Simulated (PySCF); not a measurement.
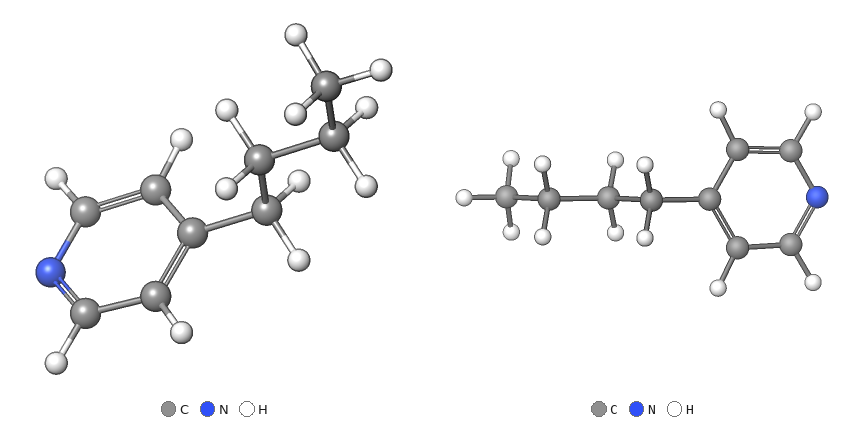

The same structure drawn twice, from different directions.

What is the molecular formula?

C₉H₁₃N, 23 atoms: 9 carbon, 13 hydrogen and 1 nitrogen.

What is the point group of this geometry?

Cs.

Does it have rings?

Independent rings (smallest set): 1 of 6 members, 1 of them aromatic.

Count the bonded pairs by element.

13 C–H, 8 C–C, 2 C–N.

The parts below concern this one geometry. Atoms keep their numbers from picture to picture. Computed geometry: PBE0-D3(BJ)/def2-SVP optimisation. No frequency run is at hand to confirm it as a minimum.

## NMR shielding

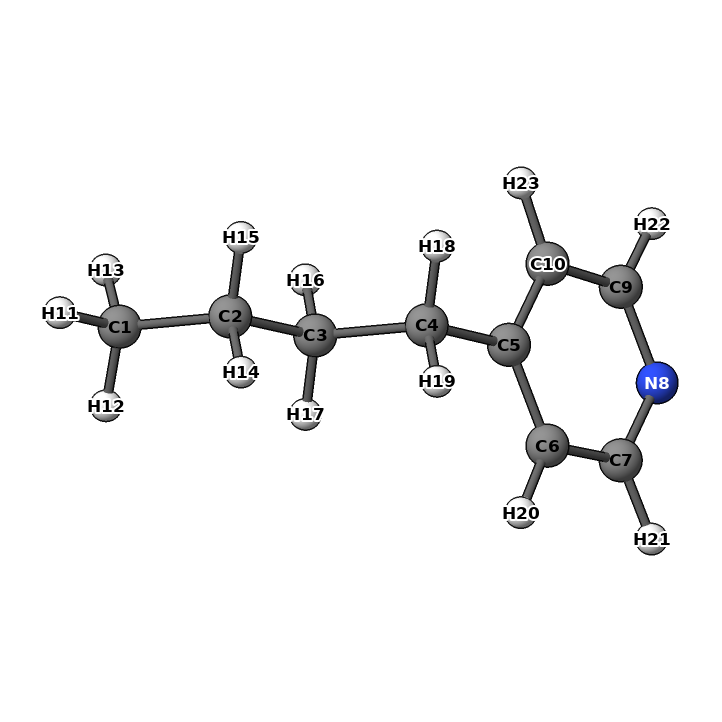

The questions are on isotropic NMR shieldings of the H atoms. No frequency run is at hand to confirm it as a minimum. Method: GIAO PBE0/pcSseg-1 NMR shielding, non-relativistic, IEF-PCM acetone (PySCF 2.14.0).

Which H atom is the most shielded (lowest chemical shift)?

H12, H13 (30.33 ppm).

Which H atom is the least shielded (highest chemical shift)?

H21, H22 (22.56 ppm).

How wide is the range of H shifts?

7.77 ppm.

List the isotropic NMR shieldings of the H atoms.

| atom | σ (ppm) |
| --- | --- |
| H11 | 30.02 |
| H12 | 30.33 |
| H13 | 30.33 |
| H14 | 29.88 |
| H15 | 29.88 |
| H16 | 30.00 |
| H17 | 30.01 |
| H18 | 28.72 |
| H19 | 28.72 |
| H20 | 23.83 |
| H21 | 22.56 |
| H22 | 22.56 |
| H23 | 23.83 |

## Bond orders

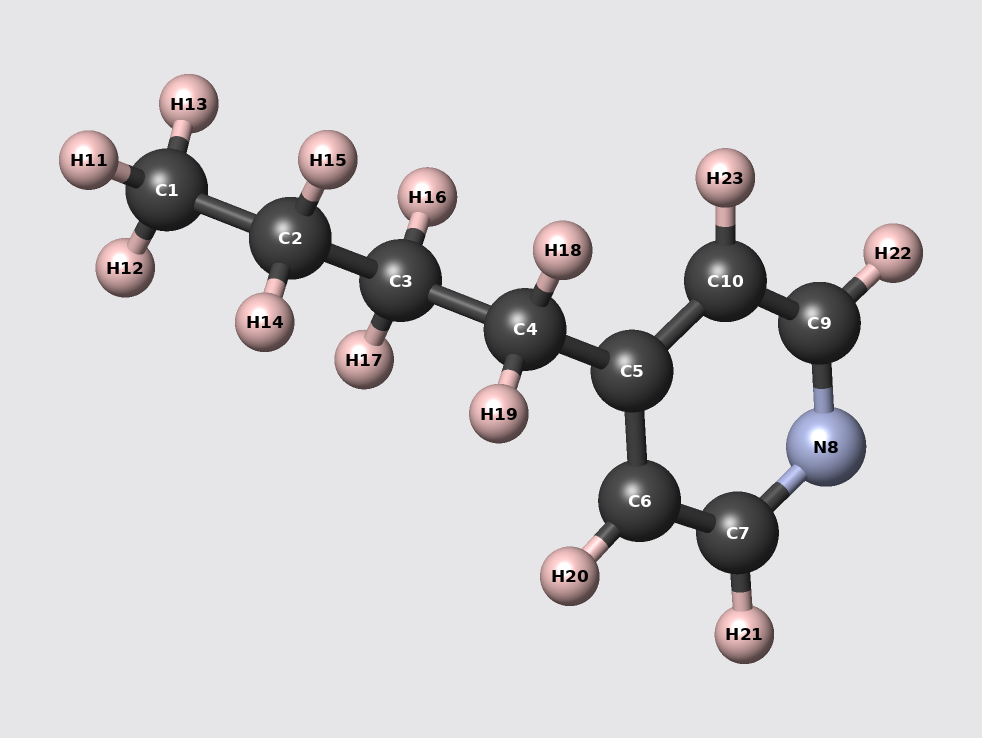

Every bond is drawn as one stick. No frequency run is at hand to confirm it as a minimum. Level of theory: PBE0/pcSseg-1 in acetone (IEF-PCM) (PySCF 2.14.0).

List the Mayer bond orders of C1–C2, C1–H11, C1–H12, C2–C3, C2–H14, C3–C4, C3–H16, C4–C5, C4–H18, C5–C6, C7–N8, C6–C7, C7–H21, C6–H20 (one bond of each equivalent set).

```json
{"bond": "C1–C2", "Mayer order": "1.06", "length (Å)": "1.520"}
{"bond": "C1–H11", "Mayer order": "0.96", "length (Å)": "1.100"}
{"bond": "C1–H12", "Mayer order": "0.96", "length (Å)": "1.102"}
{"bond": "C2–C3", "Mayer order": "1.03", "length (Å)": "1.522"}
{"bond": "C2–H14", "Mayer order": "0.95", "length (Å)": "1.104"}
{"bond": "C3–C4", "Mayer order": "1.01", "length (Å)": "1.529"}
{"bond": "C3–H16", "Mayer order": "0.95", "length (Å)": "1.104"}
{"bond": "C4–C5", "Mayer order": "1.08", "length (Å)": "1.501"}
{"bond": "C4–H18", "Mayer order": "0.93", "length (Å)": "1.103"}
{"bond": "C5–C6", "Mayer order": "1.38", "length (Å)": "1.398"}
{"bond": "C7–N8", "Mayer order": "1.46", "length (Å)": "1.330"}
{"bond": "C6–C7", "Mayer order": "1.42", "length (Å)": "1.394"}
{"bond": "C7–H21", "Mayer order": "0.96", "length (Å)": "1.097"}
{"bond": "C6–H20", "Mayer order": "0.97", "length (Å)": "1.093"}
```

## Ring current

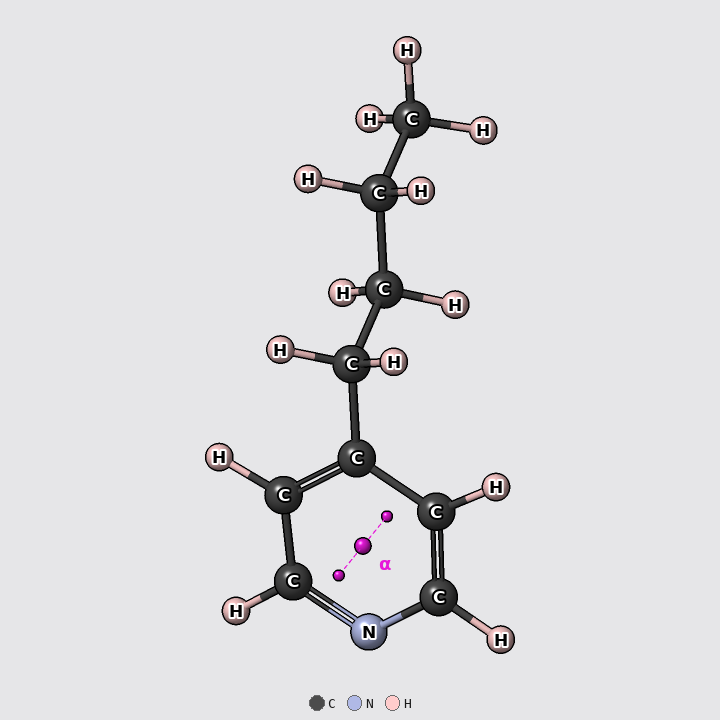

The small points mark where nucleus-independent chemical shifts (NICS) were computed: at the centre of each lettered ring and 1 Å above and below it. No frequency run is at hand to confirm it as a minimum. Level of theory: GIAO PBE0/pcSseg-1 NMR shielding, non-relativistic, IEF-PCM acetone (PySCF 2.14.0).

Give NICS(0), NICS(1) and the out-of-plane component NICS(1)zz for each ring (means of the two sides).

| ring | members | NICS(0) | NICS(1) | NICS(1)zz |
| --- | --- | --- | --- | --- |
| α | C5N | −7.3 | −11.1 | −27.8 |

Values in ppm.

What do the values say about the ring currents?

Ring α: diatropic, as in an aromatic ring. NICS is one index among several.

## Electronic properties

No frequency run is at hand to confirm it as a minimum. Method: PBE0/pcSseg-1 in methanol (IEF-PCM) (PySCF 2.14.0).

What is the HOMO energy (Kohn–Sham orbital)?

−7.58 eV.

What is the dipole moment?

3.93 D.

Estimate the HOMO–LUMO gap.

6.85 eV.

Wall time of the runs with 23 atoms in the input: PBE0/pcSseg-1 NMR shielding (2 runs), 79 to 93 s each; PBE0-D3(BJ)/def2-SVP geometry optimisation, 2.5 min. They ran on one thread (processor not recorded). The times give a sense of scale, and aren't a controlled comparison.
